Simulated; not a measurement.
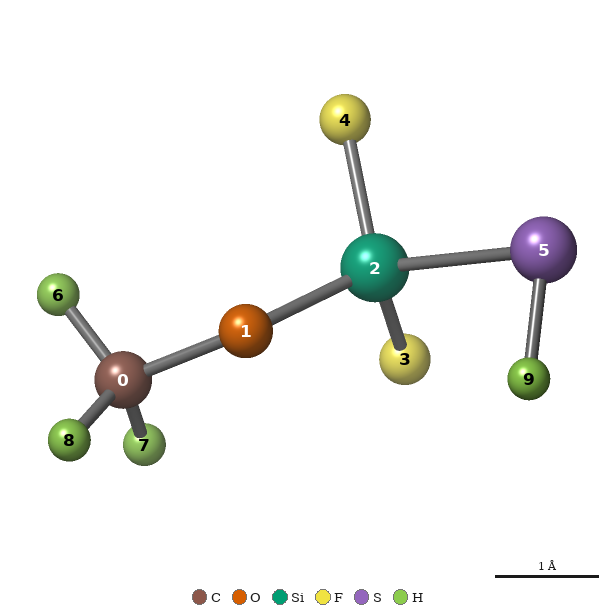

Starting geometry of the run. Atoms are numbered from 0, in the order of the input.

Input file:

```yaml
crystal:
  periodic: [false, false, false]
  atoms:
    - {symbol: C, position_ang: [-0.185097, -1.188406, 1.142119]}
    - {symbol: O, position_ang: [0.269659, 0.045285, 0.611103]}
    - {symbol: Si, position_ang: [-0.235359, 0.741902, -0.747574]}
    - {symbol: F, position_ang: [-0.346863, -0.370053, -1.872939]}
    - {symbol: F, position_ang: [-1.691141, 1.346177, -0.611615]}
    - {symbol: S, position_ang: [1.026929, 2.326451, -1.281911]}
    - {symbol: H, position_ang: [-1.168547, -1.067444, 1.603082]}
    - {symbol: H, position_ang: [-0.242928, -1.957007, 0.366998]}
    - {symbol: H, position_ang: [0.526461, -1.505077, 1.904545]}
    - {symbol: H, position_ang: [2.129987, 1.577074, -1.110908]}
basis:
  gaussian: {orbitals: "6-31G*"}
hamiltonian: {xc: {name: revPBE}, dispersion: d3bjatm}
md: {timestep: 1 fs, n_steps: 50, ensemble: nvt_langevin, temperature: 700, initial_velocities: maxwell_boltzmann, friction: 0.01, seed: 126}
```

It was started with:

```sh
dft run in.yaml --threads 4 --pin off --events-out ev --progress --plain --max-ram 10444MiB
```

Result (its end):

```
mean field -27292.60544728 eV, -1002.9847505950 hartree, gradient 2.2e-5 eV, S^2 0.000000; 1 other end points of the search recorded, 0 dependent functions left out
the calculation of the forces begins
reference -27292.60548989 eV, -1002.9847521610 hartree; 33, 33 occupied and 73, 73 virtual orbitals, 1150 factors
md step    50: t =    50.00 fs  T =   482.9 K  F+E_penalty+E_count = -27293.13730870 eV  E_kin = 0.624212 eV  (30 SCF iters, 3 dispersion substeps)
Total energy: -27293.13735131 eV, -1003.0042977076 hartree
Atom 0 at    -0.218656    -1.030748     1.194378 Å, force    -1.958545     1.876388     3.311201 eV/Å
Atom 1 at     0.419206     0.142859     0.577831 Å, force     0.507058    -2.091600     0.343955 eV/Å
Atom 2 at    -0.156714     0.767375    -0.800546 Å, force    -1.093135     1.061598     0.967359 eV/Å
Atom 3 at    -0.330996    -0.269252    -1.974318 Å, force    -0.177119    -1.239496    -1.062972 eV/Å
Atom 4 at    -1.627454     1.341152    -0.429393 Å, force    -0.059528     0.098949    -0.343550 eV/Å
Atom 5 at     1.072741     2.323125    -1.386318 Å, force    -0.040853     1.460876    -0.056810 eV/Å
Atom 6 at    -1.124468    -0.534824     1.808016 Å, force     1.218288    -1.097629    -1.255730 eV/Å
Atom 7 at    -0.704424    -1.873746     0.603323 Å, force     1.215852     0.860252     0.024561 eV/Å
Atom 8 at     0.436553    -1.307768     2.093299 Å, force    -0.341870    -0.387491    -1.592396 eV/Å
Atom 9 at     2.006731     1.496269    -1.831451 Å, force     0.729852    -0.541847    -0.335618 eV/Å
Dipole moment:     0.144075    -0.432229     0.136597 e Å
```

The run converged.

Timing: the run behind this (10 atoms in its input) took 96 s on 4 threads of Arm Neoverse N1. The host was shared with other jobs. The program was a development build.
